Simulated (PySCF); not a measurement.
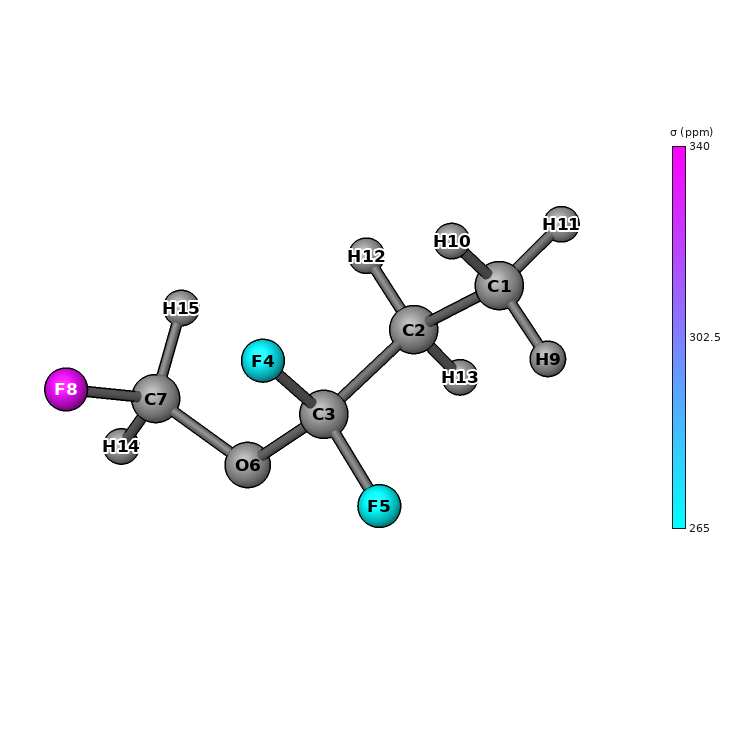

Atoms are coloured by their isotropic NMR shieldings (F only, the others grey). Geometry: an end point of a reaction path computed with GFN2-xTB. Level of theory: GIAO PBE0/pcSseg-1 NMR shielding, non-relativistic, gas phase (PySCF 2.14.0).

Give the isotropic NMR shieldings of the F atoms atom by atom.

```tsv
atom	σ (ppm)
F4	268.6
F5	265.5
F8	335.7
```

Cost: the PBE0/pcSseg-1 NMR shielding run behind this (15 atoms in its input) took 53 s of wall time on one thread of Intel Xeon at 2.5 GHz, with a peak memory of 0.81 GiB. The host was shared with other jobs, which can slow a run.
